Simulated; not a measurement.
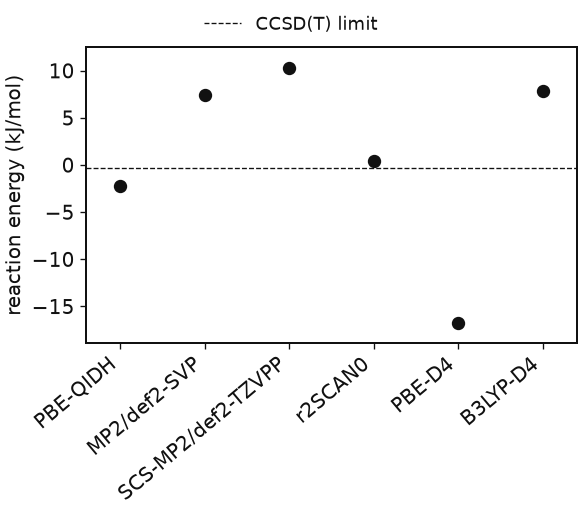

Electronic reaction energy of BSnNH₆ ([BH2][SnH2][NH2]) + CH₃Cl (CCl) → CH₆BClSn ([BH2][SnH2][CH2]Cl) + NH₃ (N) (SMILES in brackets) at several levels (functionals in def2-TZVPP unless a basis is named), isolated molecules at PBE0-D4 triple-zeta geometries, minima by their frequencies, no zero-point or thermal terms. The line is frozen-core CCSD(T) at the basis limit (MP2 extrapolated from triple and quadruple zeta, plus CCSD(T) less MP2 in a smaller set). PBE-QIDH holds a correlation term that converges slowly with the basis, so part of the distance to the limit is basis error. No dispersion term is added to PBE-QIDH and r2SCAN0. The distance of MP2/def2-SVP and SCS-MP2/def2-TZVPP to the limit includes basis error. Core potentials past Kr. The limit lies 4.4 kJ/mol from CCSD(T)/def2-TZVPP, so the line itself is uncertain by a part of that.

Which level comes closest to the line (CCSD(T) limit), and which misses most?

Answer. Closest r2SCAN0 (0.5 kJ/mol), against −0.3 kJ/mol; farthest PBE-D4 (−16.7 kJ/mol).

What range do the values span, the line included?

Answer. From −16.7 kJ/mol (PBE-D4) to 10.3 kJ/mol (SCS-MP2/def2-TZVPP).

Known limits of this run: outer-core shells are correlated without core-valence functions, which makes the correlated values less sure; spin-orbit coupling is left out, and with Sn it can shift these values; one conformer of each flexible molecule.
